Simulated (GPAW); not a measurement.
# CHAlClN: property calculation

System: CHAlClN.
Method: PBE/real-space grid, scalar-relativistic datasets (GPAW 26.7.0).

The geometry comes from this level: GFN2-xTB.

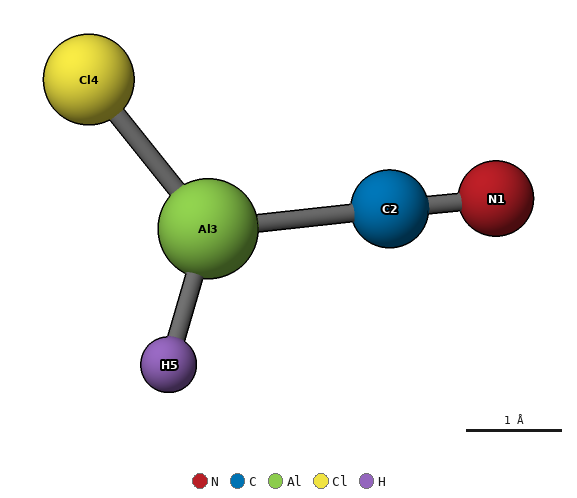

Fig. 1: The structure as given in the input (ball-and-stick view, seen at an oblique angle; atoms are numbered from 1 in the order of the input). Sticks mark near contacts. Bond lengths as drawn: Al–C 1.97 Å, Al–Cl 2.01 Å, Al–H 1.53 Å and C–N 1.15 Å.

Input (run.py):
```python
import numpy as np
from ase.io import read
from ase.units import Debye
from gpaw import GPAW

molecule = read('mol.xyz')
molecule.center(vacuum=4.5)

dft = GPAW(mode='fd', h=0.18, xc='PBE', maxiter=150, txt='-')
molecule.calc = dft

energy = molecule.get_potential_energy()
print(f'Energy: {energy:.5f} eV')
forces = molecule.get_forces()
print('Forces (eV/Ang)')
for symbol, f in zip(molecule.symbols, forces):
    print(f'{symbol:2} {f[0]:9.4f} {f[1]:9.4f} {f[2]:9.4f}')
dipole = molecule.get_dipole_moment() / Debye
print(f'Dipole                  {np.linalg.norm(dipole):.3f} D')
homo, lumo = dft.get_homo_lumo()
print(f'HOMO: {homo:.3f} eV')
print(f'LUMO: {lumo:.3f} eV')
print(f'Gap = {lumo - homo:.3f} eV')
```

File mol.xyz:
```
5

N      1.502400    -1.354420     1.371020
C      0.804270    -0.697680     0.732070
Al    -0.367410     0.442540    -0.374330
Cl    -2.085480    -0.257870    -1.150990
H      0.146220     1.867430    -0.577770
```

Command:
```bash
python run.py > run.log
```

Output:
```
__  _  _
 | _ |_)|_||  |
 |__||  | ||/\| - 26.7.0

units:  Angstrom and eV
cores:  1
OpenMP: False

Versions:
  Python: 3.12.14
  ASE:    3.29.0
  Numpy:  2.5.5
  Scipy:  1.18.1
  Libxc:  7.0.0

        _gpaw.cpython-312-aarch64-linux-gnu.so

Input parameters:
  mode=FD(),
  h=0.18,
  maxiter=150,
  xc=XC(name='PBE')

Diagonalizing LCAO Hamiltonian
Converting LCAO to fd mode
         .------------------------------.
        /|                              |
       / |                              |
      /  |                              |
     /   |                              |
    /    |                              |
   /     |                              |
  /      |                              |
 *       |                              |
 |       |                              |
 |       |                              |
 |       |          Al CN               |
 |       |                              |
 |       |      Cl                      |
 |       .------------------------------.
 |      /                              /
 |     /                              /
 |    /                              /
 |   /                              /
 |  /                              /
 | /                              /
 |/                              /
 *------------------------------*

Atoms  # Å, Bohr magnetons
|   | symbol |        x |        y |        z |    initial magnetic moments |
|---|--------|----------|----------|----------|-----------------------------|
| 0 |      N | 8.087880 | 4.500000 | 7.022010 | ( 0.0000,  0.0000,  0.0000) |
| 1 |      C | 7.389750 | 5.156740 | 6.383060 | ( 0.0000,  0.0000,  0.0000) |
| 2 |     Al | 6.218070 | 6.296960 | 5.276660 | ( 0.0000,  0.0000,  0.0000) |
| 3 |     Cl | 4.500000 | 5.596550 | 4.500000 | ( 0.0000,  0.0000,  0.0000) |
| 4 |      H | 6.731700 | 7.721850 | 5.073220 | ( 0.0000,  0.0000,  0.0000) |

Unit cell  # Å
| periodic |         x |         y |         z |   lengths |    angles |
|----------|-----------|-----------|-----------|-----------|-----------|
|       no | 12.587880 |  0.000000 |  0.000000 | 12.587880 | 90.000000 |
|       no |  0.000000 | 12.221850 |  0.000000 | 12.221850 | 90.000000 |
|       no |  0.000000 |  0.000000 | 11.522010 | 11.522010 | 90.000000 |

Number of symmetries: 1
Symmetry operations  # r_c * U_cc + t_c -> r_c
|   | kind |            matrix            |
|---|------|------------------------------|
| 0 |  E   |  1, 0, 0,  0, 1, 0,  0, 0, 1 |

BZ-sampling:
  Number of BZ points: 1
  Number of IBZ points: 1

  Monkhorst-Pack size: [1, 1, 1]
  Monkhorst-Pack shift: [0, 0, 0]

K-points  # in reciprocal-cell coordinates
|   |                                coordinates |     weight |
|---|--------------------------------------------|------------|
| 0 | (  0.00000000,   0.00000000,   0.00000000) | 1.00000000 |

Uniform wave function grid shape: (np.int64(67), np.int64(67), np.int64(63))
Spin-components: 1 (collinear spins)
Bands:           16
Projectors:      23
Spin-degeneracy: 2
Datatype:        float64

  Storage: CPU
  Wave functions: 36_199_296 bytes (36_199_296 per core)

Parallelization:
  kpt:    1
  domain: 1
  band:   1

Density:
  Valence electrons: 20.0
  Components: 1
  Grid points: [68 68 64]
  Charge: 0.0  # |e|

Potential:
  Grid points: [68 68 64]

species:
  N:
    name:    Nitrogen
    Z:       7.0
    valence: 5
    core:    2
    charge:  0.0  # [|e|]
    file:    N.PBE.gz
    compensation charges:
      type: gauss
      rc: 0.18  # [Å]
      lmax: 2
    cutoffs:
      filter: 1.11  # [Å]
      core: 0.96  # [Å]
    projectors
    | kind |    occ | energy [eV] | rcut [Å] |
    |------|--------|-------------|----------|
    |   2s |  2.000 |     -18.583 |    0.603 |
    |   2p |  3.000 |      -7.089 |    0.529 |
    |    s |        |       8.629 |    0.603 |
    |    p |        |      20.123 |    0.529 |
    |    d |        |       0.000 |    0.577 |

    Using partial waves for N as LCAO basis

  C:
    name:    Carbon
    Z:       6.0
    valence: 4
    core:    2
    charge:  0.0  # [|e|]
    file:    C.PBE.gz
    compensation charges:
      type: gauss
      rc: 0.20  # [Å]
      lmax: 2
    cutoffs:
      filter: 1.14  # [Å]
      core: 1.14  # [Å]
    projectors
    | kind |    occ | energy [eV] | rcut [Å] |
    |------|--------|-------------|----------|
    |   2s |  2.000 |     -13.751 |    0.635 |
    |   2p |  2.000 |      -5.284 |    0.635 |
    |    s |        |      13.461 |    0.635 |
    |    p |        |      21.927 |    0.635 |
    |    d |        |       0.000 |    0.635 |

    Using partial waves for C as LCAO basis

  Al:
    name:    Aluminium
    Z:       13.0
    valence: 3
    core:    10
    charge:  0.0  # [|e|]
    file:    Al.PBE.gz
    compensation charges:
      type: gauss
      rc: 0.34  # [Å]
      lmax: 2
    cutoffs:
      filter: 1.91  # [Å]
      core: 2.36  # [Å]
    projectors
    | kind |    occ | energy [eV] | rcut [Å] |
    |------|--------|-------------|----------|
    |   3s |  2.000 |      -7.753 |    1.085 |
    |   3p |  1.000 |      -2.712 |    1.085 |
    |    s |        |      19.459 |    1.085 |
    |    p |        |      24.499 |    1.085 |
    |    d |        |       0.000 |    1.085 |

    Using partial waves for Al as LCAO basis

  Cl:
    name:    Chlorine
    Z:       17.0
    valence: 7
    core:    10
    charge:  0.0  # [|e|]
    file:    Cl.PBE.gz
    compensation charges:
      type: gauss
      rc: 0.25  # [Å]
      lmax: 2
    cutoffs:
      filter: 1.40  # [Å]
      core: 1.49  # [Å]
    projectors
    | kind |    occ | energy [eV] | rcut [Å] |
    |------|--------|-------------|----------|
    |   3s |  2.000 |     -20.689 |    0.794 |
    |   3p |  5.000 |      -8.594 |    0.794 |
    |    s |        |       6.523 |    0.794 |
    |    p |        |      18.617 |    0.794 |
    |    d |        |       0.000 |    0.794 |

    Using partial waves for Cl as LCAO basis

  H:
    name:    Hydrogen
    Z:       1.0
    valence: 1
    core:    0
    charge:  0.0  # [|e|]
    file:    H.PBE.gz
    compensation charges:
      type: gauss
      rc: 0.15  # [Å]
      lmax: 2
    cutoffs:
      filter: 0.85  # [Å]
      core: 0.53  # [Å]
    projectors
    | kind |    occ | energy [eV] | rcut [Å] |
    |------|--------|-------------|----------|
    |   1s |  1.000 |      -6.494 |    0.476 |
    |    s |        |      20.717 |    0.476 |
    |    p |        |       0.000 |    0.476 |

    Using partial waves for H as LCAO basis

Reference energy: -21680.212443  # eV

eigensolver:
  PPCG
  Converge bands: occupied
  niter=2

density mixing:
  MSR1-Mixer
  Pratt-step length: 0.05
  Maximum mixing coefficient: 0.75
  Old densities: 10
  SVD Regularization: 0.005
  Good broyden scale: 1.0
  Trust region scale: 1.0
  Backstep threshold: 4.0
  History deletion threshold: 6.0
  Fourier metric: weight=20.0, sigma=0.015

occupation numbers:
  # Zero width

FastPoissonSolver using
    Stencil: 6*3+1=19 point O(h^6) finite-difference Laplacian
    FFT axes: []
    FST axes: [np.int64(2), np.int64(0), np.int64(1)]

xc functional:
  name: PBE with 2 nearest neighbor stencil
interpolation: tri-quintic # 5. degree polynomial

Initialization done in: 2.219 s

convergence criteria:
- Maximum [total energy] change in last 3 cyles: 0.0005 eV / valence electron
- Maximum integral of absolute [dens]ity change: 0.0001 electrons / valence electron
- Maximum integral of absolute [eigenst]ate change: 4e-08 eV^2 / valence electron
maximum number of iterations: 150

SCF iterations
|iter     |     time |      energy | eigst |  dens |
|---------|----------|-------------|-------|-------|
|iter:   1| 00:00:03 |  -29.616246 | +1.12 |       |
|iter:   2| 00:00:05 |  -29.147961 | -0.08 | -0.75 |
|iter:   3| 00:00:06 |  -26.949117 | +0.39 | -0.78 |
|iter:   4| 00:00:08 |  -26.779515 | +0.42 | -1.15 |
|iter:   5| 00:00:09 |  -26.585028 | -0.40 | -1.34 |
|iter:   6| 00:00:11 |  -26.589288 | -1.20 | -1.71 |
|iter:   7| 00:00:12 |  -26.590059c| -2.20 | -2.28 |
|iter:   8| 00:00:14 |  -26.590201c| -3.07 | -2.72 |
|iter:   9| 00:00:15 |  -26.590212c| -3.89 | -3.17 |
|iter:  10| 00:00:17 |  -26.590214c| -4.72 | -3.88 |
|iter:  11| 00:00:18 |  -26.590215c| -5.45 | -4.25c|
|iter:  12| 00:00:20 |  -26.590215c| -6.21 | -4.84c|
|iter:  13| 00:00:22 |  -26.590215c| -6.88 | -5.33c|
|iter:  14| 00:00:23 |  -26.590215c| -7.59c| -5.66c|

Converged in 14 steps
SCF loop duration: 20.944 s (1.496 s/step)
Energy contributions relative to reference atoms: (reference = -21680.212443)

Energy contributions:
  Kinetic:          35.011153
  Coulomb:         -37.166566
  Zero:              0.656334
  External:          0.000000
  Xc:              -25.091137
  Entropy:           0.000000
  Spinorbit:         0.000000
  ----------------------------
  Free energy:     -26.590215
  Extrapolated:    -26.590215

dipole moment: (-0.373428, 0.426169, -0.372498)  # |e|*Ang

Fermi level: -5.682
Eigenvalues  # (at kpt = [0.000, 0.000, 0.000])
| band index |      eig [eV] | occ [0-2] |
|------------|---------------|-----------|
|          0 |       -22.648 |     2.000 |
|        ... |               |           |
|          2 |       -12.793 |     2.000 |
|          3 |       -10.706 |     2.000 |
|          4 |        -9.425 |     2.000 |
|          5 |        -9.121 |     2.000 |
|          6 |        -8.842 |     2.000 |
|          7 |        -8.773 |     2.000 |
|          8 |        -8.639 |     2.000 |
|          9 |        -8.196 |     2.000 |
|         10 |        -3.168 |     0.000 |
|         11 |        -1.788 |     0.000 |
|         12 |        -1.013 |     0.000 |
|         13 |        -0.288 |     0.000 |
|         14 |         0.006 |     0.000 |
|         15 |         0.186 |     0.000 |

Gap: 5.028 eV
Transition (v -> c):
  (s=0, k=0, n=9, [0.00, 0.00, 0.00]) -> (s=0, k=0, n=10, [0.00, 0.00, 0.00])
No difference between direct/indirect transitions
vacuum-level: 0.000  # V
Energy: -26.59021 eV

Forces  # eV/Ang
|        x |        y |        z |
|----------|----------|----------|
|  1.11219 | -0.87233 |  0.94477 |  # N    0
| -1.42980 |  0.98645 | -1.20055 |  # C    1
|  1.51874 | -0.14117 |  0.95901 |  # Al   2
| -1.27753 | -0.61068 | -0.53182 |  # Cl   3
|  0.12855 |  0.66967 | -0.16165 |  # H    4

Force computation time: 0.078  # s
Forces (eV/Ang)
N     1.1122   -0.8723    0.9448
C    -1.4298    0.9865   -1.2005
Al    1.5187   -0.1412    0.9590
Cl   -1.2775   -0.6107   -0.5318
H     0.1285    0.6697   -0.1616
Dipole                  3.257 D
HOMO: -8.196 eV
LUMO: -3.168 eV
Gap = 5.028 eV
```

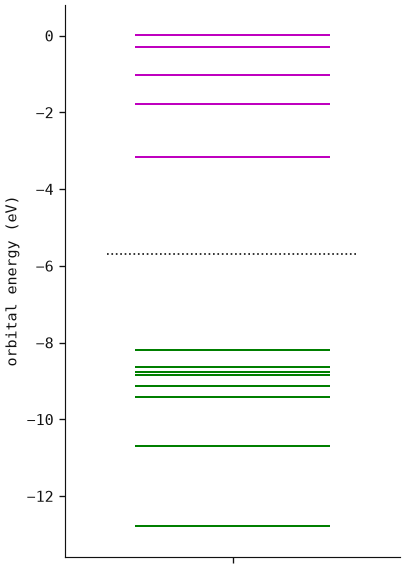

Fig. 2: Orbital energies near the frontier; the dotted line parts filled from empty levels, and levels within 0.02 eV of each other stand side by side. Highest filled −8.20 eV, lowest empty −3.17 eV, 5.03 eV apart.

Summary:

- outcome: converged
- energy relative to the program's reference atoms: −26.5902 eV
- largest force: 2.112 eV/Å
- HOMO: −8.20 eV
- LUMO: −3.17 eV
- dipole moment: 3.26 D
- hardware: 1 thread of Arm Neoverse V1, 24 GiB of memory available, shared host
- wall time: 24 s
- peak memory: 0.77 GiB
